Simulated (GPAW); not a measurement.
**How TiAl3 absorbs and reflects light**

Aim: the dielectric function of TiAl3, and the optical constants that follow from it.

Calculated with GPAW 26.7.0; DFT, PBE, plane-wave PAW (GPAW data sets), scalar-relativistic, RPA, optical limit.

## 1. The structure

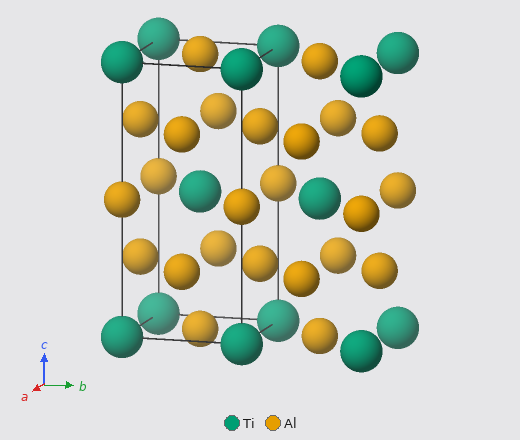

The starting structure, seen slightly off an axis (titanium teal, aluminium orange). 1×2×1 cells are drawn. This picture shows the conventional cell, with its axes. Some periodic images of atoms are drawn too.

Coordinates:

```cif
data_structure
_symmetry_space_group_name_H-M 'I4/mmm'
_symmetry_Int_Tables_number 139
_cell_length_a 3.8222
_cell_length_b 3.8222
_cell_length_c 8.5613
_cell_angle_alpha 90.000
_cell_angle_beta 90.000
_cell_angle_gamma 90.000
_cell_volume 125.08
loop_
_atom_site_label
_atom_site_type_symbol
_atom_site_symmetry_multiplicity
_atom_site_Wyckoff_symbol
_atom_site_fract_x
_atom_site_fract_y
_atom_site_fract_z
_atom_site_occupancy
Ti1 Ti 2 a 0.00000 0.00000 0.00000 1
Al1 Al 4 d 0.50000 0.00000 0.25000 1
Al2 Al 2 b 0.50000 0.50000 0.00000 1
```

## 2. Ground state

The self-consistent density comes first; it also tells whether there is a gap, which decides the occupations and the need for a Drude term.

This step: DFT, PBE, plane-wave PAW (GPAW data sets), scalar-relativistic, ground state (GPAW 26.7.0).

Contents of gs.py:

```python
from ase import Atoms
from ase.dft.bandgap import bandgap
from gpaw import GPAW, PW, FermiDirac

atoms = Atoms(['Ti', 'Al', 'Al', 'Al'],
              cell=[[-1.911106771300, 1.911106771300, 4.280668794700],
                    [1.911106771300, -1.911106771300, 4.280668794700],
                    [1.911106771300, 1.911106771300, -4.280668794700]],
              scaled_positions=[[0.000000000000, 0.000000000000, 0.000000000000],
                                [0.250000000000, 0.750000000000, 0.500000000000],
                                [0.750000000000, 0.250000000000, 0.500000000000],
                                [0.500000000000, 0.500000000000, 0.000000000000]],
              pbc=[True, True, True])
atoms.calc = GPAW(mode=PW(500), xc='PBE', kpts={'size': (8, 8, 8), 'gamma': True},
                  occupations=FermiDirac(0.05), maxiter=150, txt='gs.txt')
print('energy (eV)', atoms.get_potential_energy())
print('Fermi level (eV)', atoms.calc.get_fermi_level())
print('valence electrons', atoms.calc.get_number_of_electrons())
print('gap (eV)', bandgap(atoms.calc, output=None)[0])
print('direct gap (eV)', bandgap(atoms.calc, direct=True, output=None)[0])
atoms.calc.write('gs.gpw')
```

Run with:

```
$ OMP_NUM_THREADS=1 python gs.py
```

Numbers of over 12 decimals in the logs are rounded to 6 here.

What it wrote:

```text
__  _  _
 | _ |_)|_||  |
 |__||  | ||/\| - 26.7.0

Versions:
  Python: 3.12.14
  ASE:    3.29.0
  Numpy:  2.5.5
  Scipy:  1.18.1
  Libxc:  7.0.0

Input parameters:
  mode=PW(ecut=500.0),
  kpts=MonkhorstPack(size=(8, 8, 8), gamma=True),
  maxiter=150,
  occupations=Occupations(name='fermi-dirac', width=0.05, fixmagmom=False),
  xc=XC(name='PBE')

Diagonalizing LCAO Hamiltonian
Converting LCAO to pw mode

       Al
         Al

            Al

       Ti

Atoms  # Å, Bohr magnetons
|   | symbol |        x |        y |        z |    initial magnetic moments |
| 0 |     Ti | 0.000000 | 0.000000 | 0.000000 | ( 0.0000,  0.0000,  0.0000) |
| 1 |     Al | 1.911107 | 0.000000 | 2.140334 | ( 0.0000,  0.0000,  0.0000) |
| 2 |     Al | 0.000000 | 1.911107 | 2.140334 | ( 0.0000,  0.0000,  0.0000) |
| 3 |     Al | 0.000000 | 0.000000 | 4.280669 | ( 0.0000,  0.0000,  0.0000) |

Unit cell  # Å
| periodic |         x |         y |         z |  lengths |     angles |
|      yes | -1.911107 |  1.911107 |  4.280669 | 5.062488 | 135.641745 |
|      yes |  1.911107 | -1.911107 |  4.280669 | 5.062488 | 135.641745 |
|      yes |  1.911107 |  1.911107 | -4.280669 | 5.062488 |  64.534693 |

Number of symmetries: 16
Symmetry operations  # r_c * U_cc + t_c -> r_c
|    | kind |            matrix            |
|  0 |  σ   |  1, 1, 1,  0, 0,-1,  0,-1, 0 |
|  1 |  C4  |  1, 1, 1,  0, 0,-1, -1, 0, 0 |
|  2 |  E   |  1, 0, 0,  0, 1, 0,  0, 0, 1 |
|  3 |  σ   |  1, 0, 0,  0, 1, 0, -1,-1,-1 |
|  4 |  σ   |  0, 1, 0,  1, 0, 0,  0, 0, 1 |
|  5 |  C2  |  0, 1, 0,  1, 0, 0, -1,-1,-1 |
|  6 |  C2  |  0, 0, 1, -1,-1,-1,  1, 0, 0 |
|  7 |  S4  |  0, 0, 1, -1,-1,-1,  0, 1, 0 |
|  8 |  C4  |  0, 0,-1,  1, 1, 1,  0,-1, 0 |
|  9 |  σ   |  0, 0,-1,  1, 1, 1, -1, 0, 0 |
| 10 |  σ   |  0,-1, 0, -1, 0, 0,  1, 1, 1 |
| 11 |  C2  |  0,-1, 0, -1, 0, 0,  0, 0,-1 |
| 12 |  C2  | -1, 0, 0,  0,-1, 0,  1, 1, 1 |
| 13 |  i   | -1, 0, 0,  0,-1, 0,  0, 0,-1 |
| 14 |  S4  | -1,-1,-1,  0, 0, 1,  1, 0, 0 |
| 15 |  C2  | -1,-1,-1,  0, 0, 1,  0, 1, 0 |

BZ-sampling:
  Number of BZ points: 512
  Number of IBZ points: 59

  Monkhorst-Pack size: [8, 8, 8]
  Monkhorst-Pack shift: [0.0625, 0.0625, 0.0625]

K-points  # in reciprocal-cell coordinates
|     |                                coordinates |     weight |
|   0 | (  0.00000000,   0.00000000,   0.00000000) | 0.00195312 |
|   1 | (  0.12500000,  -0.12500000,   0.00000000) | 0.00781250 |
|   2 | (  0.12500000,  -0.12500000,   0.12500000) | 0.00781250 |
|   3 | (  0.12500000,   0.00000000,   0.00000000) | 0.01562500 |
|   4 | (  0.12500000,   0.12500000,  -0.12500000) | 0.00390625 |
|   5 | (  0.25000000,  -0.25000000,   0.00000000) | 0.00781250 |
|   6 | (  0.25000000,  -0.25000000,   0.12500000) | 0.01562500 |
|   7 | (  0.25000000,  -0.25000000,   0.25000000) | 0.00781250 |
|   8 | (  0.25000000,  -0.12500000,   0.00000000) | 0.03125000 |
|   9 | (  0.25000000,  -0.12500000,   0.12500000) | 0.01562500 |
| ... |                                            |            |
|  58 | (  0.50000000,   0.50000000,   0.50000000) | 0.00195312 |

Plane wave coefficients: 1606
Cutoff: 500.0 eV

Spin-components: 1 (collinear spins)
Bands:           17
Projectors:      21
Spin-degeneracy: 2
Datatype:        complex128

Parallelization:
  kpt:    1
  domain: 1
  band:   1

Density:
  Valence electrons: 21.0
  Components: 1
  Grid points: [27 27 27]
  Charge: 0.0  # |e|

Potential:
  Grid points: [27 27 27]

species:
  Ti:
    name:    Titanium
    id:
    Z:       22.0
    valence: 12
    core:    10
    charge:  0.0  # [|e|]
    compensation charges:
      type: gauss
      rc: 0.38  # [Å]
      lmax: 2
    cutoffs:
      filter: 2.23  # [Å]
      core: 1.02  # [Å]
    projectors
    | kind |    occ | energy [eV] | rcut [Å] |
    |   3s |  2.000 |     -62.623 |    1.270 |
    |   4s |  2.000 |      -4.466 |    1.270 |
    |   3p |  6.000 |     -38.862 |    1.058 |
    |   4p |  0.000 |      -1.466 |    1.058 |
    |   3d |  2.000 |      -4.258 |    1.058 |
    |    d |        |      22.953 |    1.058 |

    Using partial waves for Ti as LCAO basis

  Al:
    name:    Aluminium
    id:
    Z:       13.0
    valence: 3
    core:    10
    charge:  0.0  # [|e|]
    compensation charges:
      type: gauss
      rc: 0.34  # [Å]
      lmax: 2
    cutoffs:
      filter: 1.91  # [Å]
      core: 2.36  # [Å]
    projectors
    | kind |    occ | energy [eV] | rcut [Å] |
    |   3s |  2.000 |      -7.753 |    1.085 |
    |   3p |  1.000 |      -2.712 |    1.085 |
    |    s |        |      19.459 |    1.085 |
    |    p |        |      24.499 |    1.085 |
    |    d |        |       0.000 |    1.085 |

    Using partial waves for Al as LCAO basis

Reference energy: -43034.284076  # eV

eigensolver:
  PPCG
  Converge bands: occupied
  niter=2

density mixing:
  MSR1-Mixer
  Pratt-step length: 0.05
  Maximum mixing coefficient: 0.75
  Old densities: 10
  SVD Regularization: 0.005
  Good broyden scale: 1.0
  Trust region scale: 1.0
  Backstep threshold: 4.0
  History deletion threshold: 6.0
  Fourier metric: weight=20.0, sigma=0.015

occupation numbers:
  Fermi-Dirac:
    width: 0.0500  # eV

poisson solver:
  ecut: 4000.0  # eV

xc functional:
  name: PBE with 2 nearest neighbor stencil

convergence criteria:
- Maximum [total energy] change in last 3 cyles: 0.0005 eV / valence electron
- Maximum integral of absolute [dens]ity change: 0.0001 electrons / valence electron
- Maximum integral of absolute [eigenst]ate change: 4e-08 eV^2 / valence electron
maximum number of iterations: 150

SCF iterations
|iter     |      energy | eigst |  dens |
|iter:   1||  -19.546630 | +0.09 |       |
|iter:   2||  -19.524295 | -2.15 | -1.12 |
|iter:   3||  -19.430496 | -1.85 | -1.15 |
|iter:   4||  -19.436944 | -2.53 | -1.67 |
|iter:   5||  -19.440888c| -2.67 | -2.23 |
|iter:   6||  -19.437199c| -3.00 | -2.19 |
|iter:   7||  -19.437218c| -4.64 | -3.13 |
|iter:   8||  -19.437222c| -6.13 | -3.66 |
|iter:   9||  -19.437222c| -7.11 | -4.07c|
|iter:  10||  -19.437222c| -7.48c| -4.95c|

Converged in 10 steps
SCF loop duration: 35.632 s (3.563 s/step)
Energy contributions relative to reference atoms: (reference = -43034.284076)

Energy contributions:
  Kinetic:          25.312528
  Coulomb:         -17.905041
  Zero:             -0.089845
  External:          0.000000
  Xc:              -26.749203
  Entropy:          -0.011322
  Spinorbit:         0.000000
  ----------------------------
  Free energy:     -19.442883
  Extrapolated:    -19.437222

dipole moment: (-9.339206, -9.339206, -6.233723)  # |e|*Ang

Fermi level: 7.742
Eigenvalues  # (at kpt = [0.000, 0.000, 0.000])
| band index |      eig [eV] | occ [0-2] |
|          0 |       -48.697 |     2.000 |
|        ... |               |           |
|          2 |       -25.023 |     2.000 |
|          3 |       -24.942 |     2.000 |
|          4 |        -2.397 |     2.000 |
|          5 |         4.872 |     2.000 |
|          6 |         5.095 |     2.000 |
|          7 |         6.323 |     2.000 |
|          8 |         6.503 |     2.000 |
|          9 |         6.503 |     2.000 |
|         10 |         8.575 |     0.000 |
|         11 |         9.477 |     0.000 |
|         12 |         9.477 |     0.000 |
|         13 |         9.970 |     0.000 |
|         14 |        10.205 |     0.000 |
|         15 |        11.569 |     0.000 |
|         16 |        11.574 |     0.000 |

No gap
No difference between direct/indirect transitions

--- standard output ---
energy (eV) -19.437222
Fermi level (eV) 7.742345
valence electrons 21.0
gap (eV) 0.0
direct gap (eV) 0.0
```

It took 39 s on 1 thread of Arm Neoverse V2, shared host; peak memory 0.19 GiB.

This step gave:

- energy: -19.44 eV
- Fermi energy: 7.742 eV
- electrons: 21

There are states at the Fermi level within the smearing, so the occupations stay smeared and the carriers get a Drude term.

## 3. Ground state

The cell differs from the one that the last finished run ended in (a 5.062 → 4.959 Å, b 5.062 → 4.959 Å, c 5.062 → 4.959 Å).

gs.py: that of step 2 with these lines changed.

```diff
@@ -5,5 +5,5 @@
 atoms = Atoms(['Ti', 'Al', 'Al', 'Al'],
-              cell=[[-1.911106771300, 1.911106771300, 4.280668794700],
-                    [1.911106771300, -1.911106771300, 4.280668794700],
-                    [1.911106771300, 1.911106771300, -4.280668794700]],
+              cell=[[-1.872093645400, 1.872093645400, 4.193283687300],
+                    [1.872093645400, -1.872093645400, 4.193283687300],
+                    [1.872093645400, 1.872093645400, -4.193283687300]],
               scaled_positions=[[0.000000000000, 0.000000000000, 0.000000000000],
```

Run with:

```
$ OMP_NUM_THREADS=1 python gs.py
```

What it wrote:

```text
__  _  _
 | _ |_)|_||  |
 |__||  | ||/\| - 26.7.0

Versions:
  Python: 3.12.14
  ASE:    3.29.0
  Numpy:  2.5.5
  Scipy:  1.18.1
  Libxc:  7.0.0

Input parameters:
  mode=PW(ecut=500.0),
  kpts=MonkhorstPack(size=(8, 8, 8), gamma=True),
  maxiter=150,
  occupations=Occupations(name='fermi-dirac', width=0.05, fixmagmom=False),
  xc=XC(name='PBE')

Diagonalizing LCAO Hamiltonian
Converting LCAO to pw mode

       Al
        Al

            Al

       Ti

Atoms  # Å, Bohr magnetons
|   | symbol |         x |        y |        z |    initial magnetic moments |
| 0 |     Ti |  0.000000 | 0.000000 | 0.000000 | ( 0.0000,  0.0000,  0.0000) |
| 1 |     Al |  1.872094 | 0.000000 | 2.096642 | ( 0.0000,  0.0000,  0.0000) |
| 2 |     Al | -0.000000 | 1.872094 | 2.096642 | ( 0.0000,  0.0000,  0.0000) |
| 3 |     Al |  0.000000 | 0.000000 | 4.193284 | ( 0.0000,  0.0000,  0.0000) |

Unit cell  # Å
| periodic |         x |         y |         z |  lengths |     angles |
|      yes | -1.872094 |  1.872094 |  4.193284 | 4.959143 | 135.641745 |
|      yes |  1.872094 | -1.872094 |  4.193284 | 4.959143 | 135.641745 |
|      yes |  1.872094 |  1.872094 | -4.193284 | 4.959143 |  64.534693 |

Number of symmetries: 16
Symmetry operations  # r_c * U_cc + t_c -> r_c
|    | kind |            matrix            |
|  0 |  σ   |  1, 1, 1,  0, 0,-1,  0,-1, 0 |
|  1 |  C4  |  1, 1, 1,  0, 0,-1, -1, 0, 0 |
|  2 |  E   |  1, 0, 0,  0, 1, 0,  0, 0, 1 |
|  3 |  σ   |  1, 0, 0,  0, 1, 0, -1,-1,-1 |
|  4 |  σ   |  0, 1, 0,  1, 0, 0,  0, 0, 1 |
|  5 |  C2  |  0, 1, 0,  1, 0, 0, -1,-1,-1 |
|  6 |  C2  |  0, 0, 1, -1,-1,-1,  1, 0, 0 |
|  7 |  S4  |  0, 0, 1, -1,-1,-1,  0, 1, 0 |
|  8 |  C4  |  0, 0,-1,  1, 1, 1,  0,-1, 0 |
|  9 |  σ   |  0, 0,-1,  1, 1, 1, -1, 0, 0 |
| 10 |  σ   |  0,-1, 0, -1, 0, 0,  1, 1, 1 |
| 11 |  C2  |  0,-1, 0, -1, 0, 0,  0, 0,-1 |
| 12 |  C2  | -1, 0, 0,  0,-1, 0,  1, 1, 1 |
| 13 |  i   | -1, 0, 0,  0,-1, 0,  0, 0,-1 |
| 14 |  S4  | -1,-1,-1,  0, 0, 1,  1, 0, 0 |
| 15 |  C2  | -1,-1,-1,  0, 0, 1,  0, 1, 0 |

BZ-sampling:
  Number of BZ points: 512
  Number of IBZ points: 59

  Monkhorst-Pack size: [8, 8, 8]
  Monkhorst-Pack shift: [0.0625, 0.0625, 0.0625]

K-points  # in reciprocal-cell coordinates
|     |                                coordinates |     weight |
|   0 | (  0.00000000,   0.00000000,   0.00000000) | 0.00195312 |
|   1 | (  0.12500000,  -0.12500000,   0.00000000) | 0.00781250 |
|   2 | (  0.12500000,  -0.12500000,   0.12500000) | 0.00781250 |
|   3 | (  0.12500000,   0.00000000,   0.00000000) | 0.01562500 |
|   4 | (  0.12500000,   0.12500000,  -0.12500000) | 0.00390625 |
|   5 | (  0.25000000,  -0.25000000,   0.00000000) | 0.00781250 |
|   6 | (  0.25000000,  -0.25000000,   0.12500000) | 0.01562500 |
|   7 | (  0.25000000,  -0.25000000,   0.25000000) | 0.00781250 |
|   8 | (  0.25000000,  -0.12500000,   0.00000000) | 0.03125000 |
|   9 | (  0.25000000,  -0.12500000,   0.12500000) | 0.01562500 |
| ... |                                            |            |
|  58 | (  0.50000000,   0.50000000,   0.50000000) | 0.00195312 |

Plane wave coefficients: 1508
Cutoff: 500.0 eV

Spin-components: 1 (collinear spins)
Bands:           17
Projectors:      21
Spin-degeneracy: 2
Datatype:        complex128

Parallelization:
  kpt:    1
  domain: 1
  band:   1

Density:
  Valence electrons: 21.0
  Components: 1
  Grid points: [27 27 27]
  Charge: 0.0  # |e|

Potential:
  Grid points: [27 27 27]

species:
  Ti:
    name:    Titanium
    id:
    Z:       22.0
    valence: 12
    core:    10
    charge:  0.0  # [|e|]
    compensation charges:
      type: gauss
      rc: 0.38  # [Å]
      lmax: 2
    cutoffs:
      filter: 2.23  # [Å]
      core: 1.02  # [Å]
    projectors
    | kind |    occ | energy [eV] | rcut [Å] |
    |   3s |  2.000 |     -62.623 |    1.270 |
    |   4s |  2.000 |      -4.466 |    1.270 |
    |   3p |  6.000 |     -38.862 |    1.058 |
    |   4p |  0.000 |      -1.466 |    1.058 |
    |   3d |  2.000 |      -4.258 |    1.058 |
    |    d |        |      22.953 |    1.058 |

    Using partial waves for Ti as LCAO basis

  Al:
    name:    Aluminium
    id:
    Z:       13.0
    valence: 3
    core:    10
    charge:  0.0  # [|e|]
    compensation charges:
      type: gauss
      rc: 0.34  # [Å]
      lmax: 2
    cutoffs:
      filter: 1.91  # [Å]
      core: 2.36  # [Å]
    projectors
    | kind |    occ | energy [eV] | rcut [Å] |
    |   3s |  2.000 |      -7.753 |    1.085 |
    |   3p |  1.000 |      -2.712 |    1.085 |
    |    s |        |      19.459 |    1.085 |
    |    p |        |      24.499 |    1.085 |
    |    d |        |       0.000 |    1.085 |

    Using partial waves for Al as LCAO basis

Reference energy: -43034.284076  # eV

eigensolver:
  PPCG
  Converge bands: occupied
  niter=2

density mixing:
  MSR1-Mixer
  Pratt-step length: 0.05
  Maximum mixing coefficient: 0.75
  Old densities: 10
  SVD Regularization: 0.005
  Good broyden scale: 1.0
  Trust region scale: 1.0
  Backstep threshold: 4.0
  History deletion threshold: 6.0
  Fourier metric: weight=20.0, sigma=0.015

occupation numbers:
  Fermi-Dirac:
    width: 0.0500  # eV

poisson solver:
  ecut: 4000.0  # eV

xc functional:
  name: PBE with 2 nearest neighbor stencil

convergence criteria:
- Maximum [total energy] change in last 3 cyles: 0.0005 eV / valence electron
- Maximum integral of absolute [dens]ity change: 0.0001 electrons / valence electron
- Maximum integral of absolute [eigenst]ate change: 4e-08 eV^2 / valence electron
maximum number of iterations: 150

SCF iterations
|iter     |      energy | eigst |  dens |
|iter:   1||  -19.375498 | +0.14 |       |
|iter:   2||  -19.360437 | -2.10 | -1.13 |
|iter:   3||  -19.282610 | -1.76 | -1.16 |
|iter:   4||  -19.291647 | -3.09 | -1.76 |
|iter:   5||  -19.292064c| -2.68 | -2.12 |
|iter:   6||  -19.290657c| -3.18 | -2.41 |
|iter:   7||  -19.290654c| -5.43 | -3.26 |
|iter:   8||  -19.290653c| -6.33 | -3.81 |
|iter:   9||  -19.290654c| -7.15 | -4.31c|
|iter:  10||  -19.290654c| -8.11c| -5.11c|

Converged in 10 steps
SCF loop duration: 35.245 s (3.524 s/step)
Energy contributions relative to reference atoms: (reference = -43034.284076)

Energy contributions:
  Kinetic:          36.701993
  Coulomb:         -26.623693
  Zero:             -0.096628
  External:          0.000000
  Xc:              -29.267040
  Entropy:          -0.010571
  Spinorbit:         0.000000
  ----------------------------
  Free energy:     -19.295940
  Extrapolated:    -19.290654

dipole moment: (-9.144156, -9.144156, -6.103562)  # |e|*Ang

Fermi level: 8.345
Eigenvalues  # (at kpt = [0.000, 0.000, 0.000])
| band index |      eig [eV] | occ [0-2] |
|          0 |       -47.906 |     2.000 |
|        ... |               |           |
|          2 |       -24.251 |     2.000 |
|          3 |       -24.170 |     2.000 |
|          4 |        -2.120 |     2.000 |
|          5 |         5.421 |     2.000 |
|          6 |         5.614 |     2.000 |
|          7 |         6.799 |     2.000 |
|          8 |         7.044 |     2.000 |
|          9 |         7.044 |     2.000 |
|         10 |         9.236 |     0.000 |
|         11 |        10.217 |     0.000 |
|         12 |        10.217 |     0.000 |
|         13 |        10.586 |     0.000 |
|         14 |        11.221 |     0.000 |
|         15 |        12.480 |     0.000 |
|         16 |        12.528 |     0.000 |

No gap
No difference between direct/indirect transitions

--- standard output ---
energy (eV) -19.290654
Fermi level (eV) 8.344942
valence electrons 21.0
gap (eV) 0.0
direct gap (eV) 0.0
```

The job ended after 38 s (1 thread; peak memory 0.19 GiB).

Read-outs, printed or worked out from the files:

| Property | Result |
| --- | --- |
| energy | -19.29 eV |
| Fermi energy | 8.345 eV |

There are states at the Fermi level within the smearing, so the occupations stay smeared and the carriers get a Drude term.

## 4. Bands for the response

The response needs many more empty bands than the density does.

This step: DFT, PBE, plane-wave PAW (GPAW data sets), scalar-relativistic, bands at fixed density (GPAW 26.7.0).

Contents of nscf.py:

```python
from ase.dft.bandgap import bandgap
from gpaw import GPAW, FermiDirac

calc = GPAW('gs.gpw').fixed_density(kpts={'size': (16, 16, 16), 'gamma': True}, nbands=46, convergence={'bands': 40},
                                    occupations=FermiDirac(0.05), txt='nscf.txt')
print('gap (eV)', bandgap(calc, output=None)[0])
print('direct gap (eV)', bandgap(calc, direct=True, output=None)[0])
print('top band over the Fermi level (eV)', min(calc.get_eigenvalues(kpt=k)[39] for k in range(len(calc.get_ibz_k_points()))) - calc.get_fermi_level())
calc.write('full.gpw', mode='all')
```

Run with:

```
$ OMP_NUM_THREADS=1 python nscf.py
```

What it wrote:

```text
Diagonalizing LCAO Hamiltonian
Converting LCAO to pw mode
convergence criteria:
- Maximum integral of absolute [eigenst]ate change: 4e-08 eV^2 / valence electron
maximum number of iterations: 150

SCF iterations
|iter     |      energy | eigst |  dens |
|iter:   1||             | +3.32 |       |
|iter:   2||             | +1.99 |       |
|iter:   3||             | +1.13 |       |
|iter:   4||             | +0.08 |       |
|iter:   5||             | -0.83 |       |
|iter:   6||             | -1.83 |       |
|iter:   7||             | -2.70 |       |
|iter:   8||             | -3.71 |       |
|iter:   9||             | -4.64 |       |
|iter:  10||             | -5.65 |       |
|iter:  11||             | -6.55 |       |
|iter:  12||             | -7.27 |       |
|iter:  13||             | -7.79c|       |
SCF steps: 13
  __  _  _
 | _ |_)|_||  |
 |__||  | ||/\| - 26.7.0

Versions:
  Python: 3.12.14
  ASE:    3.29.0
  Numpy:  2.5.5
  Scipy:  1.18.1
  Libxc:  7.0.0

Input parameters:
  mode=PW(ecut=500.0),
  convergence={'bands': 40},
  gpts=array([27, 27, 27]),
  kpts=MonkhorstPack(size=(16, 16, 16), gamma=True),
  maxiter=150,
  nbands=46,
  occupations=Occupations(name='fermi-dirac', width=0.05, fixmagmom=False),
  parallel={},
  xc=XC(name='PBE')

--- standard output ---
gap (eV) 0.0
direct gap (eV) 0.0
top band over the Fermi level (eV) 22.609600
```

Wall time 11 min (1 thread); peak memory 0.69 GiB.

(Continued in part 2 of 2.)

[Machine, clock and banner lines and Python warnings are left out of the logs.]

[Logs are printed without paths, hosts, clocks, repeated set-up lines and the standing remarks that a program may print on its own settings, such as how far it seeks lower states.]

[Hosts, paths, dates, database ids (printed as entryN), source tags and the programs' standing remarks are cut or masked in the printed files.]
